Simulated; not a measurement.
## Single-point calculation, with input and output: Sr3TiO

The run: single-point calculation of Sr3TiO (Pm-3m, 5 atoms in the cell). Method and program: DFT PBE, scalar-relativistic, plane waves, PAW, spin-polarised.

Figures and captions count atoms from 1; the log counts them from 0 in places.

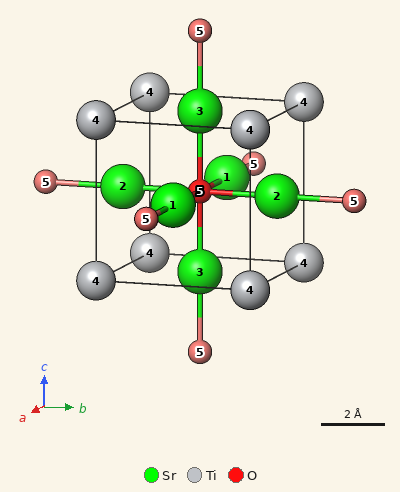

The input geometry (ball-and-stick view of the cell of the calculation, seen slightly off an axis; neighbours outside the cell are drawn fainter; atoms are numbered from 1 in the order of the input).

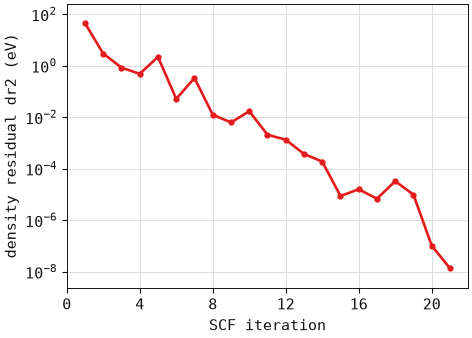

Convergence of the self-consistent field: density residual dr2 against the SCF iteration. The residual falls unevenly and jumps up by a factor of two or more 4 times on the way down.

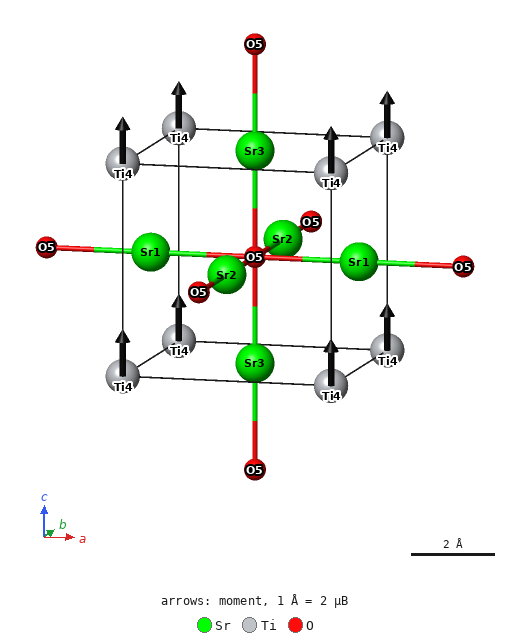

Magnetic moments of the sites as black arrows (ball-and-stick view of the cell of the calculation, seen slightly off an axis; bonded neighbours outside the cell are drawn too; atoms are numbered from 1 in the order of the input); small moments hardly show. The run is collinear, so the axis drawn is arbitrary. Site moments: Ti4 (2.33 μB); all 3 Sr atoms (0.06 μB). They are counted near the atoms and needn't add up to the moment of the cell.

The input and output of the run follow.

**The input**
```yaml
crystal:
  lattice:
    - [5.2288810127, 0.0, 0.0]
    - [0.0, 5.2288810127, 0.0]
    - [0.0, 0.0, 5.2288810127]
  atoms:
    - { symbol: Sr, position: [0.0, 0.5, 0.5] }
    - { symbol: Sr, position: [0.5, 0.0, 0.5] }
    - { symbol: Sr, position: [0.5, 0.5, 0.0] }
    - { symbol: Ti, position: [0.0, 0.0, 0.0], spin: 1.0 }
    - { symbol: O, position: [0.5, 0.5, 0.5] }
basis:
  ecutwfc: 420
kpoints:
  mp_grid: { grid: [4, 4, 4] }
hamiltonian:
  xc: pbe
scf:
  occupations: { method: gaussian, width: 0.1 }
  lower_state_search: "off"
output:
  forces: true
  stress: true
  eigenvalues: true
  populations: true
magnetization:
  spin_polarized: true
```

Launch command:
```bash
dft run input.yaml --threads 2 --pin off --max-ram 7168MiB --backend cpu --events-out ev --progress --plain --runs-dir out
```

**Output**
```
Engine: dft, x86_64-unknown-linux-gnu
Pseudopotentials: kind: paw
Pseudopotential: Sr, paw, valence charge 10, recommended cutoff 420 eV (normal), Sr.paw
Pseudopotential: Ti, paw, valence charge 12, recommended cutoff 420 eV (normal), Ti.paw
Pseudopotential: O, paw, valence charge 6, recommended cutoff 420 eV (normal), O.paw
Functional definition: PBE
  parameter kappa = 0.804
  parameter beta = 0.06672455060314922
  exchange = pbe_x(kappa = kappa, mu = beta*pi^2/3)
  correlation = pbe_c(beta = beta)
Crystal: 5 atoms, lattice volume = 142.964 Å³
Basis set: ecut = 420 eV, 2801 PW (Γ), exchange–correlation on 72×72×72 points (8 copies of the dense FFT grid, shifted against one another)
Bands: 30, of which v1, the nominal top of the filled ones, is band 24 counted from 1 (23 counted from 0)
Symmetry: 48 space group operations
Space group: Pm-3m (ITA 221), of the structure as read, at distance tolerance 5.2e-5 Å
Magnetic group: BNS 221.92 (UNI 1594), of the structure as read, at distance tolerance 5.2e-5 Å
k-points: 10 of 64
Non-local potential: Sr, projectors of the file, l = 0: 3, l = 1: 2, l = 2: 2
Non-local potential: Ti, projectors of the file, l = 0: 3, l = 1: 2, l = 2: 3, l = 3: 1
Non-local potential: O, projectors of the file, l = 0: 2, l = 1: 2, l = 2: 1
PAW form: soft (Blöchl's): semilocal exchange-correlation on the pseudo side does not see the compensation charge
PAW one-centre angular grid: Sr, 110 points (default); XC on 64 Gauss nodes
PAW one-centre angular grid: Ti, 590 points (default); XC on 64 Gauss nodes
PAW one-centre angular grid: O, 110 points (default); XC on 64 Gauss nodes
Initial density: superposition of atomic densities (chi_scale 0.1, normalization cell, long waves kept (reshape's long-wave potential 0.05 eV rms))
Starting moments: Σ|m| = 1 μB on 1 of 5 sites
Initial wavefunctions: pseudopotential atomic-orbital guess
Functional: x = pbe(κ = 0.804, μ = 0.2195149727645171), c = pbe(β = 0.06672455060314922)
SCF iter   1: F=—  HF=-13703.832894 eV  |F-HF|=—  |Δ(HF+E_count)|=         —  Δρ=7.76e-2 (↑7.76e-2 ↓6.95e-2)  dr2=4.50e1  dr2_m=2.28e-1  M=2.050 μB ∫|m|=2.278 μB  β_m=1.00  ethr=3.10e-3  ⟨swp⟩=7.5  Hψ=3245  notcnv=0
preconditioner: auto → Kerker (q_TF=auto, 2.275 Å⁻¹)  [metal: Δε(μ)=0.017 eV  Ē_g=1.880 eV  σ=0.100 eV  W_gap=0.10  n_scr=26 (ndim 8)  ℏωp=11.6 eV  f_vac=0.000  D(μ)=12.32/eV (n_scr^D=146)]
spin=Collinear: Kerker preconditioning applied to the charge; magnetization (m = ρ↑ − ρ↓) channel mixes plain (no charge-response kernel on spin).
SCF iter   2: F=—  HF=-13700.465169 eV  |F-HF|=—  |Δ(HF+E_count)|=    3.37e0  Δρ=2.90e-2 (↑2.90e-2 ↓1.24e-2)  dr2=2.98e0  dr2_m=1.45e-1  M=1.911 μB ∫|m|=1.917 μB  β_m=0.30  ethr=3.10e-3  ⟨swp⟩=3.9  Hψ=1499  notcnv=0  defer=4
SCF iter   3: F=—  HF=-13700.299945 eV  |F-HF|=—  |Δ(HF+E_count)|=   1.65e-1  Δρ=1.85e-2 (↑1.85e-2 ↓7.71e-3)  dr2=8.46e-1  dr2_m=1.49e-1  M=2.973 μB ∫|m|=2.973 μB  β_m=1.00  ethr=3.10e-3  ⟨swp⟩=3.1  Hψ=1063  notcnv=0  defer=7
SCF iter   4: F=—  HF=-13700.346584 eV  |F-HF|=—  |Δ(HF+E_count)|=   4.66e-2  Δρ=8.92e-3 (↑8.92e-3 ↓5.72e-3)  dr2=4.85e-1  dr2_m=1.01e-2  M=3.346 μB ∫|m|=3.346 μB  β_m=1.00  ethr=1.76e-3  ⟨swp⟩=2.4  Hψ=777  notcnv=0  defer=7
SCF iter   5: F=—  HF=-13700.558467 eV  |F-HF|=—  |Δ(HF+E_count)|=   2.12e-1  Δρ=2.91e-2 (↑2.91e-2 ↓3.78e-3)  dr2=2.21e0  dr2_m=2.64e-1  M=2.786 μB ∫|m|=2.786 μB  β_m=0.30  ethr=1.01e-3  ⟨swp⟩=3.8  Hψ=1275  notcnv=0  defer=8
SCF iter   6: F=—  HF=-13700.387030 eV  |F-HF|=—  |Δ(HF+E_count)|=   1.71e-1  Δρ=2.84e-3 (↑2.84e-3 ↓2.75e-3)  dr2=5.16e-2  dr2_m=9.95e-4  M=3.275 μB ∫|m|=3.275 μB  β_m=1.00  ethr=1.01e-3  ⟨swp⟩=3.1  Hψ=1264  notcnv=0  defer=11
SCF iter   7: F=—  HF=-13700.424868 eV  |F-HF|=—  |Δ(HF+E_count)|=   3.78e-2  Δρ=1.13e-2 (↑1.13e-2 ↓2.10e-3)  dr2=3.33e-1  dr2_m=4.74e-2  M=3.671 μB ∫|m|=3.671 μB  β_m=1.00  ethr=1.07e-4  ⟨swp⟩=2.2  Hψ=1108  notcnv=0  defer=11
SCF iter   8: F=—  HF=-13700.399111 eV  |F-HF|=—  |Δ(HF+E_count)|=   2.58e-2  Δρ=2.93e-3 (↑2.41e-3 ↓2.93e-3)  dr2=1.25e-2  dr2_m=7.40e-3  M=3.659 μB ∫|m|=3.659 μB  β_m=0.30  ethr=1.07e-4  ⟨swp⟩=2.5  Hψ=1185  notcnv=0  defer=14
SCF iter   9: F=—  HF=-13700.409425 eV  |F-HF|=—  |Δ(HF+E_count)|=   1.03e-2  Δρ=2.11e-3 (↑1.28e-3 ↓2.11e-3)  dr2=6.25e-3  dr2_m=3.30e-3  M=3.681 μB ∫|m|=3.681 μB  β_m=1.00  ethr=2.61e-5  ⟨swp⟩=2.1  Hψ=880  notcnv=0  defer=14
SCF iter  10: F=—  HF=-13700.419823 eV  |F-HF|=—  |Δ(HF+E_count)|=   1.04e-2  Δρ=1.94e-3 (↑1.94e-3 ↓7.03e-4)  dr2=1.71e-2  dr2_m=7.34e-4  M=3.760 μB ∫|m|=3.760 μB  β_m=1.00  ethr=1.30e-5  ⟨swp⟩=2.0  Hψ=681  notcnv=0  defer=14
SCF iter  11: F=—  HF=-13700.420081 eV  |F-HF|=—  |Δ(HF+E_count)|=   2.58e-4  Δρ=8.08e-4 (↑2.32e-4 ↓8.08e-4)  dr2=2.09e-3  dr2_m=1.52e-4  M=3.777 μB ∫|m|=3.777 μB  β_m=0.30  ethr=1.30e-5  ⟨swp⟩=2.0  Hψ=680  notcnv=0  defer=14
SCF iter  12: F=—  HF=-13700.420968 eV  |F-HF|=—  |Δ(HF+E_count)|=   8.87e-4  Δρ=1.22e-3 (↑1.22e-3 ↓5.36e-4)  dr2=1.34e-3  dr2_m=1.00e-3  M=3.751 μB ∫|m|=3.751 μB  β_m=0.30  ethr=4.35e-6  ⟨swp⟩=2.0  Hψ=759  notcnv=0  defer=14
SCF iter  13: F=—  HF=-13700.421390 eV  |F-HF|=—  |Δ(HF+E_count)|=   4.22e-4  Δρ=3.68e-4 (↑1.15e-4 ↓3.68e-4)  dr2=3.74e-4  dr2_m=4.84e-5  M=3.777 μB ∫|m|=3.777 μB  β_m=0.30  ethr=2.80e-6  ⟨swp⟩=2.0  Hψ=652  notcnv=0  defer=14
SCF iter  14: F=—  HF=-13700.421631 eV  |F-HF|=—  |Δ(HF+E_count)|=   2.41e-4  Δρ=2.82e-4 (↑9.22e-5 ↓2.82e-4)  dr2=1.89e-4  dr2_m=3.35e-5  M=3.780 μB ∫|m|=3.780 μB  β_m=0.30  ethr=7.79e-7  ⟨swp⟩=1.2  Hψ=593  notcnv=0  defer=14
Mixer restart at iter 14: flushing history
spin-set hold released at iteration 14 (site moments contracting): the magnetisation degrees of freedom join the quasi-Newton model from the next iteration; the mixer history was flushed
SCF iter  15: F=—  HF=-13700.421761 eV  |F-HF|=—  |Δ(HF+E_count)|=   1.30e-4  Δρ=2.53e-4 (↑2.53e-4 ↓1.98e-4)  dr2=8.68e-6  dr2_m=6.49e-5  M=3.778 μB ∫|m|=3.778 μB  β_m=0.39  ethr=3.93e-7  ⟨swp⟩=1.7  Hψ=645  notcnv=0  defer=14
SCF iter  16: F=—  HF=-13700.421723 eV  |F-HF|=—  |Δ(HF+E_count)|=   3.82e-5  Δρ=1.30e-4 (↑8.46e-5 ↓1.30e-4)  dr2=1.59e-5  dr2_m=1.31e-5  M=3.786 μB ∫|m|=3.786 μB  β_m=0.59  ethr=1.81e-8  ⟨swp⟩=2.0  Hψ=1086  notcnv=0  defer=14
SCF iter  17: F=—  HF=-13700.421828 eV  |F-HF|=—  |Δ(HF+E_count)|=   1.05e-4  Δρ=8.15e-5 (↑8.15e-5 ↓6.23e-5)  dr2=6.81e-6  dr2_m=5.62e-6  M=3.799 μB ∫|m|=3.799 μB  β_m=0.79  ethr=1.81e-8  ⟨swp⟩=2.9  Hψ=1072  notcnv=0  defer=14
SCF iter  18: F=—  HF=-13700.421869 eV  |F-HF|=—  |Δ(HF+E_count)|=   4.10e-5  Δρ=1.16e-4 (↑1.16e-4 ↓4.55e-5)  dr2=3.29e-5  dr2_m=5.67e-6  M=3.820 μB ∫|m|=3.820 μB  β_m=0.79  ethr=1.42e-8  ⟨swp⟩=3.0  Hψ=1020  notcnv=0  defer=14
SCF iter  19: F=—  HF=-13700.421872 eV  |F-HF|=—  |Δ(HF+E_count)|=   2.95e-6  Δρ=6.18e-5 (↑6.18e-5 ↓2.12e-5)  dr2=9.74e-6  dr2_m=1.60e-6  M=3.827 μB ∫|m|=3.827 μB  β_m=0.80  ethr=1.42e-8  ⟨swp⟩=2.1  Hψ=934  notcnv=0  defer=14
SCF iter  20: F=—  HF=-13700.421872 eV  |F-HF|=—  |Δ(HF+E_count)|=   4.61e-7  Δρ=8.20e-6 (↑8.20e-6 ↓5.46e-6)  dr2=1.02e-7  dr2_m=3.64e-8  M=3.827 μB ∫|m|=3.827 μB  β_m=0.90  ethr=1.42e-8  ⟨swp⟩=2.0  Hψ=729  notcnv=0  defer=14
SCF iter  21: F=-13700.421873 eV  HF=-13700.421873 eV  |F-HF|=8.64e-10  |Δ(HF+E_count)|=   3.31e-7  Δρ=2.70e-6 (↑2.70e-6 ↓1.15e-6)  dr2=1.34e-8  dr2_m=2.53e-9  M=3.828 μB ∫|m|=3.828 μB  ethr=2.08e-10  ⟨swp⟩=10.3  Hψ=2994  notcnv=0
SCF 1 converged in 21 iterations: F = -13700.421873 eV  dr2 = 1.34e-8
  greatest PAW one-centre occupation: 0.999 electrons in one spin orbital (limit 2), on the Ti atom at site 3 (counted from 0), in its partial waves of l = 0
SCF converged after 21 iterations
Magnetization: 3.8284 μB (25.9142 up, 22.0858 down)
Absolute magnetization: 3.8284 μB (∫|ρ↑−ρ↓|, with the PAW one-centre terms)
Spin contamination: 0.0169 ħ² per cell (⟨S²⟩ above its minimum at these occupations)
Per-site moments (μB) at R_I (Å): [(0.06415637142019257, 1.078456708869375), (0.06415637142019275, 1.078456708869375), (0.0641563714201925, 1.078456708869375), (2.3257168615188175, 1.5251681041153227), (0.03482250395174341, 1.078456708869375)]
Free energy (F): -13700.421873 eV
Harris-Foulkes:  -13700.421873 eV  (|F-HF|=8.64e-10)
Internal energy: -13700.386606 eV  (E = F + TS)
E sigma→0 (E₀):  -13700.404239 eV
Entropy (-TS):   -0.035267 eV (-7.053 meV/atom)
Fermi energy:    8.031211 eV
--- Per-component energies (eV) ---
  E_band       = -513.853231
  E_kinetic    = 1181.396713
  E_local      = -3523.888585  (includes V_loc(G=0)·N_el)
  E_nonlocal   = 667.541654
  E_hartree    = 1096.005286
  E_xc         = -689.605270
  E_vxc        = -700.073873  (∫ρ·V_xc dr)
  E_paw        = -9291.265590  (= ΣΔE_a)
  E_vpaw       = -330.845815  (= ΣTr[D̂ρ^β])
  E_aug_tail   = 0.002501  (compensation charges beyond the density's cutoff)
  E_ewald      = -3140.573314
  E_smearing   = -0.035267  (= −TS)
  E_closure    = 0.000000  (closes the sum)
  Σ components = -13700.421873   (vs F -13700.421873, Δ=0.00e0)
--- Forces (eV/Å), atoms counted from 1 ---
  atom   1  Sr     0.00000000     0.00000000    -0.00000000
  atom   2  Sr     0.00000000    -0.00000000     0.00000000
  atom   3  Sr     0.00000000     0.00000000    -0.00000000
  atom   4  Ti    -0.00000000     0.00000000     0.00000000
  atom   5  O      0.00000000     0.00000000     0.00000000
  max |Σ_I F_I| component: 7.84e-29 eV/Å
--- Stress (GPa, compression-positive) ---
        0.847389       0.000000       0.000000
        0.000000       0.847389       0.000000
        0.000000       0.000000       0.847389
  P = ⅓ Tr σ = 0.8474 GPa (8.474 kbar)
--- Band table (eV; the first three rows and the last of 20) ---
  k-point 0 ↑: bands = ["-49.2652", "-27.4471", "-27.3481", "-27.3481", "-25.5650", "-25.5650", "-25.5650", "-9.7696", "-9.7696", "-9.7696", "-9.6283", "-9.4372", "-9.4372", "-9.4372", "-9.2132", "-9.2132", "-9.2132", "3.9426", "5.1247", "5.1247", "5.1247", "6.9792", "6.9792", "7.4812", "7.4812", "7.4812", "9.8842", "9.8842", "9.8842", "10.1320"]
  k-point 1 ↑: bands = ["-49.2652", "-27.4346", "-27.3605", "-27.3480", "-25.5650", "-25.5650", "-25.5649", "-10.2116", "-9.7257", "-9.7257", "-9.5614", "-9.4554", "-9.4554", "-9.4448", "-9.2431", "-9.2431", "-8.7547", "4.2048", "4.8086", "5.0585", "5.0585", "6.8707", "7.2910", "7.6122", "7.6883", "7.6883", "8.9752", "9.1886", "9.1886", "9.7118"]
  k-point 2 ↑: bands = ["-49.2652", "-27.4146", "-27.3803", "-27.3479", "-25.5650", "-25.5650", "-25.5647", "-10.4344", "-9.6646", "-9.6646", "-9.5669", "-9.4916", "-9.4916", "-9.4525", "-9.2722", "-9.2722", "-8.4394", "4.0421", "4.9980", "4.9980", "5.3996", "6.0811", "7.6657", "7.7734", "8.0442", "8.0442", "8.6057", "8.6057", "8.6807", "9.4972"]
  k-point 9 ↓: bands = ["-47.5712", "-27.3190", "-27.3190", "-27.3190", "-23.8683", "-23.8683", "-23.8683", "-11.1553", "-9.6420", "-9.6420", "-9.6420", "-9.1826", "-9.1826", "-9.1826", "-9.1112", "-9.1112", "-7.7678", "3.9113", "3.9113", "3.9113", "6.8204", "8.5702", "8.5702", "8.5702", "9.1842", "9.1842", "9.1842", "9.7387", "9.7387", "11.2736"]
--- Löwdin populations: 5 sites ---
  site symbol       q [e]    m [muB]
     0     Sr      8.8920     0.1229
     1     Sr      8.8920     0.1229
     2     Sr      8.8920     0.1229
     3     Ti     12.3203     2.7337
     4      O      7.3937     0.0375
  spilling = 0.033543 (of n_electrons = 48.000000)
```

**Results in brief**

| quantity | value |
| --- | --- |
| outcome | converged |
| space group (tolerance 0.01 Å) | Pm-3m (221) |
| electrons treated | 48 |
| free energy | −13700.4219 eV |
| Fermi energy | 8.031 eV |
| gap on the k-point mesh | none (metallic) |
| net moment of the cell | 3.83 μB |
| integrated absolute moment | 3.83 μB |
| pressure | 0.85 GPa |
| largest force (length of the vector) | under 0.001 eV/Å |
| hardware | 2 threads of AMD EPYC (Zen 3), 189 GiB of memory available, shared host |
| wall time | 15 s (CPU time 22 s) |
| peak memory | 0.45 GiB |
